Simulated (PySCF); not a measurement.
# Er⁺: atomic calculation

- system: Er⁺, configuration 1s2 2s2 2p6 3s2 3p6 3d10 4s2 4p6 4d10 4f11 5s2 5p6 6s1 7s1, multiplicity 6.
- method: unrestricted r2SCAN, cc-pVDZ-X2C, spin-free X2C-1e, Gaussian nucleus (PySCF)

Input:
```python
from pyscf import gto, scf, dft, mp, cc
import basis_set_exchange as bse
mol = gto.M(atom="Er 0 0 0", charge=1, spin=5, symmetry="D2h",
            basis=gto.basis.parse(bse.get_basis("cc-pVDZ-X2C", elements=["Er"], fmt="nwchem", header=False)),
            nucmod="G")
mf = dft.UKS(mol, xc="R2SCAN").sfx2c1e()
mf.irrep_nelec = {'Ag': (11, 9), 'B1g': (2, 2), 'B2g': (2, 2), 'B3g': (2, 2), 'Au': (1, 1), 'B1u': (6, 6), 'B2u': (6, 5), 'B3u': (6, 4)}
mf.kernel()
```

The script is an equivalent of what the driver set up; the driver started from orbitals of its own, so the log can be shorter than this script's would be, and it computed the properties (radii, ⟨L²⟩, response) afterwards. It held the occupations shell by shell, which the script's counts by irreducible representation don't always enforce.

Hardware: 1 CPU thread, shared host.

Launched within a batch (the task file carries these settings):
```bash
OMP_NUM_THREADS=1 python <driver script> TASK.json OUT
```

Log (extracts):
```
damping factor = 0
level_shift factor = 0
DIIS = <class 'pyscf.scf.diis.CDIIS'>
diis_start_cycle = 1
diis_space = 10
diis_damp = 0
SCF conv_tol = 1e-09
SCF conv_tol_grad = None
number electrons alpha = 36  beta = 31
XC functionals = R2SCAN
    J. W. Furness, A. D. Kaplan, J. Ning, J. P. Perdew, and J. Sun.,  J. Phys. Chem. Lett. 11, 8208-8215 (2020)
    J. W. Furness, A. D. Kaplan, J. Ning, J. P. Perdew, and J. Sun.,  J. Phys. Chem. Lett. 11, 9248-9248 (2020)
    J. W. Furness, A. D. Kaplan, J. Ning, J. P. Perdew, and J. Sun.,  J. Phys. Chem. Lett. 11, 8208-8215 (2020)
    J. W. Furness, A. D. Kaplan, J. Ning, J. P. Perdew, and J. Sun.,  J. Phys. Chem. Lett. 11, 9248-9248 (2020)
cycle= 1 E= -13085.4454738072  delta_E= -0.00592  |g|= 0.353  |ddm|= 1.13
cycle= 2 E= -13085.4164128421  delta_E= 0.0291  |g|= 0.622  |ddm|= 0.497
cycle= 3 E= -13085.4586709084  delta_E= -0.0423  |g|= 0.0135  |ddm|= 0.472
cycle= 4 E= -13085.4707120531  delta_E= -0.012  |g|= 0.0713  |ddm|= 1.95
cycle= 5 E= -13085.4680794507  delta_E= 0.00263  |g|= 0.0533  |ddm|= 0.375
cycle= 6 E= -13085.4587556552  delta_E= 0.00932  |g|= 0.0104  |ddm|= 1.18
cycle= 7 E= -13085.4586972726  delta_E= 5.84e-05  |g|= 0.00907  |ddm|= 0.178
cycle= 8 E= -13085.4584154175  delta_E= 0.000282  |g|= 0.00633  |ddm|= 0.163
cycle= 9 E= -13085.4582243653  delta_E= 0.000191  |g|= 0.000981  |ddm|= 0.167
cycle= 10 E= -13085.4582397872  delta_E= -1.54e-05  |g|= 0.00201  |ddm|= 0.0794
cycle= 11 E= -13085.4582209869  delta_E= 1.88e-05  |g|= 0.00033  |ddm|= 0.0518
cycle= 12 E= -13085.4582209164  delta_E= 7.05e-08  |g|= 0.00024  |ddm|= 0.00324
cycle= 13 E= -13085.4582207287  delta_E= 1.88e-07  |g|= 6.15e-05  |ddm|= 0.00562
cycle= 14 E= -13085.4582207341  delta_E= -5.46e-09  |g|= 5.91e-05  |ddm|= 0.00227
cycle= 15 E= -13085.4582207349  delta_E= -7.2e-10  |g|= 4.83e-05  |ddm|= 0.00265
cycle= 16 E= -13085.4582207252  delta_E= 9.64e-09  |g|= 6.3e-06  |ddm|= 0.00114
cycle= 17 E= -13085.4582207255  delta_E= -3.17e-10  |g|= 8.9e-06  |ddm|= 0.000198
converged SCF energy = -13085.4582207255  <S^2> = 8.7511075  2S+1 = 6.0003692
```

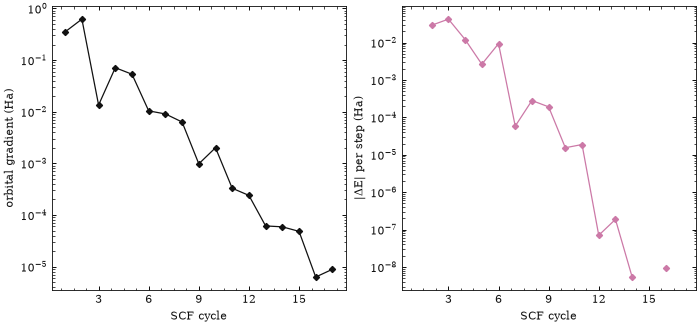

Convergence: orbital gradient and change of the energy from step to step (the smallest changes aren't drawn) against the SCF cycle. The residual falls unevenly and jumps up by a factor of two or more twice on the way down. It goes from 0.35 to 8.9×10⁻⁶ in 17 steps.

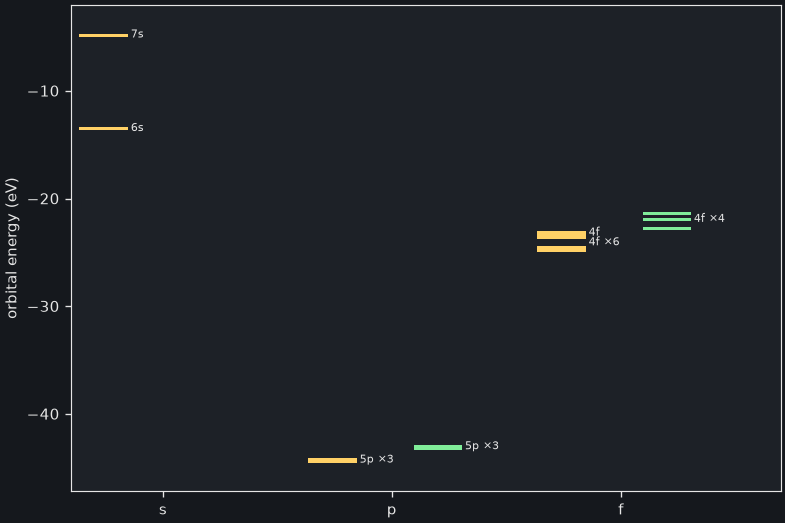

Orbital energies of the mean field, from the top down to −44.4 eV, by angular momentum, α spin at the left of each column and β at the right; ×n counts the orbitals under one label. Empty levels that the record names by l alone aren't drawn. The highest filled orbital is 7s α at −4.79 eV, the lowest empty one f β at −18.7 eV.

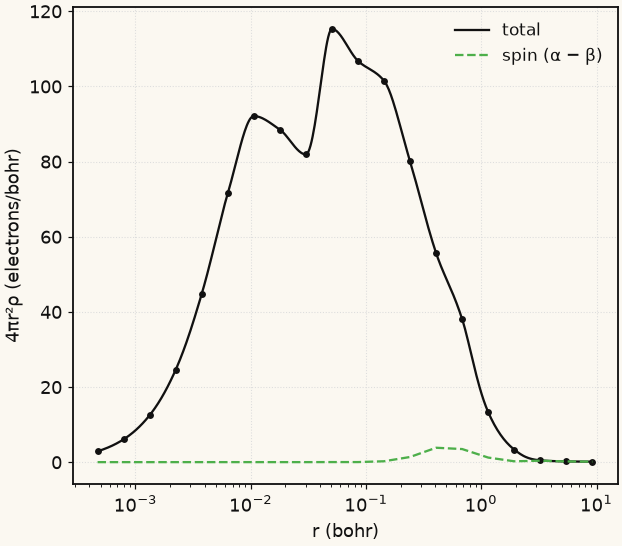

Spherically averaged radial density 4πr²ρ of the mean field and its spin part; markers are the stored points, which are sparse, and the line is a monotone interpolation between them. The largest stored value is 115 electrons/bohr at r = 0.051 bohr. Root-mean-square radii of the shells: 4d 0.628, 4f 0.871, 5s 1.31, 5p 1.53, 6s 3.68, 7s 7.70 bohr.

Results in brief:

| quantity | value |
| --- | --- |
| outcome | converged |
| total energy | −13085.4582 hartree |
| ⟨S²⟩ | 8.751 |
| ⟨L²⟩ | 34.01 |
| SCF iterations | 17 |
| CPU time | 10 s (integrals apart) |

Remarks:

The driver held the occupations shell by shell, and empty d and p levels lie below the filled 7s. The script shown fixes the counts by irreducible representation only, so by itself it can fall to another configuration. Radii and densities are those of the two-component orbitals, without the picture-change correction, so the innermost s shells come out slightly too small (about 1 % for 1s near Z = 40, more for heavier atoms). This is not the ground configuration of the species. ⟨L²⟩ departs from that of the intended term, so the determinant mixes terms.
